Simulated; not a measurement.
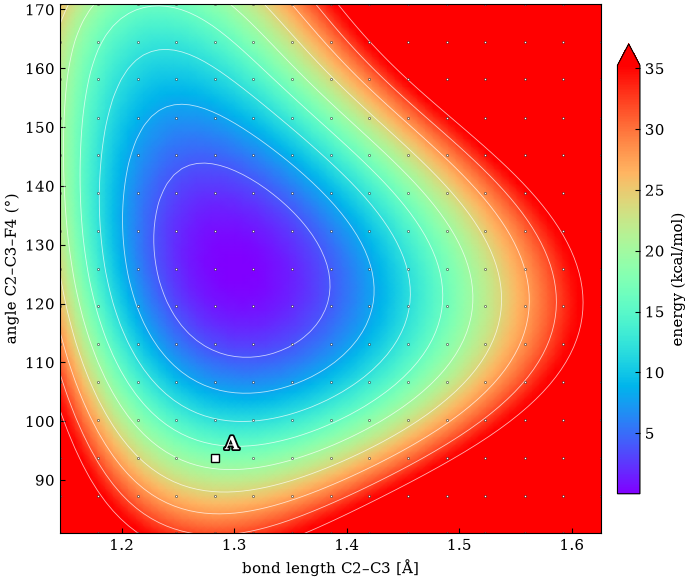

C₂HF₂, SMILES F[C+]=CF, charge +1. 
- Coordinates scanned: (1) bond length C2–C3; (2) angle C2–C3–F4.
- Nothing is relaxed (all other coordinates rigid).
- The grid has 15 × 15 points.
- Points are written as (first, second).
- All energies are given in kcal/mol relative to the relaxed molecule at the same level.
- The restricted reference is unstable at some or all points, so the energies there are unreliable.
- Method: RHF-MP2, frozen core/def2-TZVP.

In the figure: a smooth colour map with a few white contour lines, dots at the grid points, one colour for all values above the top of the scale, the point A. Between grid points the surface is interpolated.

**Which way does the force act at A, and how strong is it?**

A, at (1.283 Å, 93.8°), is not a stationary point. The computed force is 25 kcal/mol for each Å towards larger values of bond length C2–C3 and 0.98 kcal/mol for each degree towards larger values of angle C2–C3–F4.

Timing: the MP2/def2-TZVP run behind this (5 atoms in its input) needed 14 min (wall time) on one thread of Arm Neoverse V2. Command: `dft run input.yaml --threads 1 --pin off --max-ram 2560MiB --backend cpu --events-out ev --progress --plain --runs-dir out`. The host was shared, so the time is rough. The program was a development build.
